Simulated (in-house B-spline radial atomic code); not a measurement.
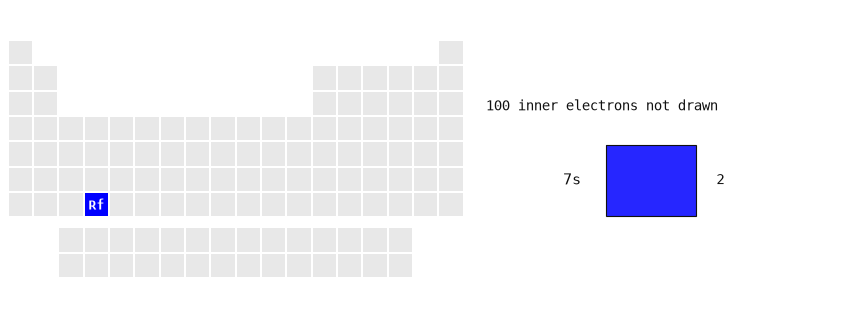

**Figure 1.** Left, the place of rutherfordium in the periodic table; right, the outer shells of the closed core: a box for each of the 2l + 1 orbitals, shaded by the share of the shell that is filled, with the electron count at the right.

**Run report: Rf²⁺, many-body perturbation calculation**

System: Rf²⁺, core [Rn] 5f14 7s2.
Method: relativistic RPA (time-dependent Dirac-Hartree-Fock) and second-order many-body perturbation theory, no-pair Dirac-Coulomb, closed shell, B-spline basis (in-house B-spline radial atomic code).

Results in brief:

- outcome: converged
- hardware: 1 CPU thread, shared host
- wall time: 19 s

Notes:

Caveats: RPA unstable for a multipole; RPA puts the weak triplet-like excitations of an outer s2 shell too low.

The input:
```
basis_form = 2
Z = 104
core_configuration = [Rn] 5f14 7s2
rms_radius = 5.953235317554127
mass_number = 267
speed_of_light = 13703.5999084
box_radius = 18.686
lmax = 7
intervals = 63
virtual_cutoff = 270400.0
```

Launched within a batch (the task file carries these settings):
```bash
python <driver script> task.json out
```

The program writes its results to a structured record and prints no log; tables and figures of this report are taken from that record.

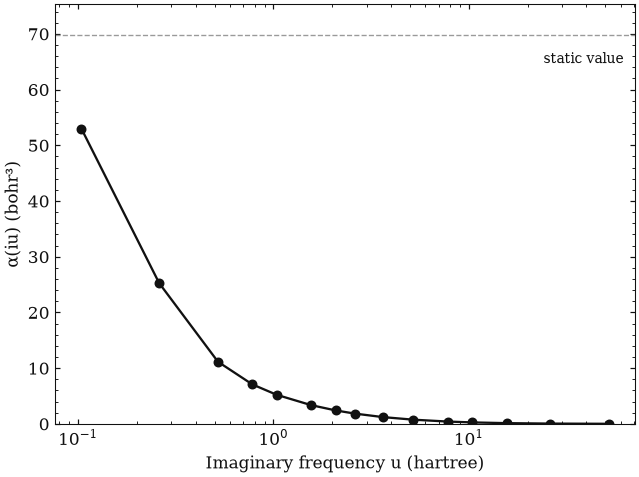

**Figure 2.** Dipole polarisability at imaginary frequency of Rf III (Rf²⁺), [Rn] 5f¹⁴ 7s². Relativistic RPA on Dirac–Hartree–Fock, no-pair Dirac–Coulomb, finite nucleus, computed with a B-spline radial code. Speed of light scaled by 100. The static dipole polarisability is 69.7 bohr³; α(iu) falls to half of it near u = 0.19 hartree. The Casimir–Polder integral gives C₆ = 739 hartree bohr⁶ for two such species.
